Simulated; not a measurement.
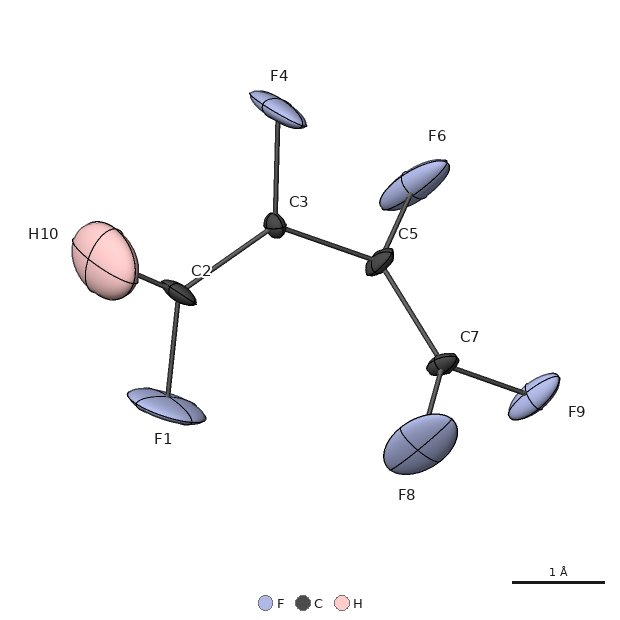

Displacement ellipsoids at the 50 % level, enlarged 1.5 times, from the internal vibrations of the free molecule (harmonic, no overall translation or rotation; no half-axis is drawn under 0.075 Å). Vibrations computed with RKS PBE0-D4/def2-TZVP. Temperature: 600 K.

**Which atom has the largest mean-square displacement?**

H10, with U_eq = 0.0354 Å².

**Does H10 move more along its bond or across it?**

Across it: the root-mean-square amplitude is 0.104 Å along the bond and up to 0.264 Å across, since bending and torsion are softer than stretching.

List U_eq and the three principal root-mean-square amplitudes for each kind of atom.

```tsv
atom	U_eq (Å²)	rms amplitudes (Å)
F1	0.0290	0.047, 0.170, 0.236
C2	0.0067	0.039, 0.075, 0.114
C3	0.0040	0.044, 0.060, 0.080
F4	0.0223	0.050, 0.092, 0.236
C5	0.0057	0.042, 0.068, 0.103
F6	0.0228	0.068, 0.081, 0.239
C7	0.0044	0.045, 0.058, 0.088
F8	0.0260	0.046, 0.126, 0.245
F9	0.0119	0.056, 0.079, 0.162
H10	0.0354	0.098, 0.164, 0.264
```

Timing: the PBE0-D4/def2-TZVP vibrational analysis behind this (10 atoms in its input) took 4.8 min of wall time on 4 threads of Arm Neoverse V1. Launch command: `dft run in.yaml --threads 4 --pin off --events-out ev --progress --plain --max-ram 11315MiB`. The host was shared with other jobs. The program was a development build.
